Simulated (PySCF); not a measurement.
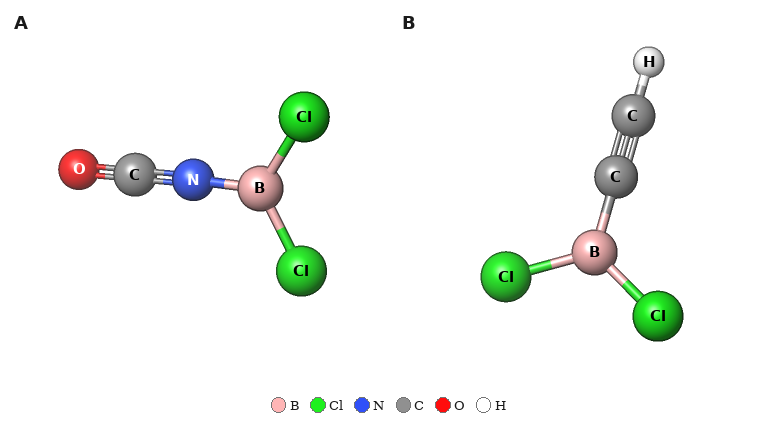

Two related species, optimised with PBE0-D3(BJ)/def2-SVP; properties computed with PySCF 2.14.0. Both: charge 0, singlet.

What are A and B?

A is BCl2(NCO) (O=C=NB(Cl)Cl), B is BCl2(CCH) (C#CB(Cl)Cl).

Compare them. With PBE0/pcSseg-1: dipole moment (D), HOMO–LUMO gap (eV), HOMO energy (Kohn–Sham orbital) (eV), shielding of B (ppm), Hirshfeld charge of B (e), IAO charge of B (e). With ωB97X-D/def2-SVPD: lowest vertical singlet excitation (eV), mean static polarisability (bohr³). With PBE0-D3(BJ)/def2-SVP: mean B–Cl length (Å).

```tsv
quantity	A	B
dipole moment (D)	0.02	1.88
HOMO–LUMO gap (eV)	7.06	6.23
HOMO energy (Kohn–Sham orbital) (eV)	−9.08	−8.66
shielding of B (ppm)	69.9	56.3
Hirshfeld charge of B (e)	0.20	0.17
IAO charge of B (e)	0.21	0.13
lowest vertical singlet excitation (eV)	5.57	4.59
mean static polarisability (bohr³)	63.7	64.0
mean B–Cl length (Å)	1.751	1.748
```

Each is one conformer, and no frequency run is at hand to confirm it as a minimum.

Wall times with 6 atoms in the input: PBE0/pcSseg-1 NMR shielding (2 runs), 7.1 to 8 s each; TDDFT wB97X-D/def2-SVPD (2 runs), 9.6 to 11 s each; PBE0-D3(BJ)/def2-SVP geometry optimisation (2 runs), 11 to 21 s each. They ran on one thread (processor not recorded). This isn't a like-for-like benchmark.
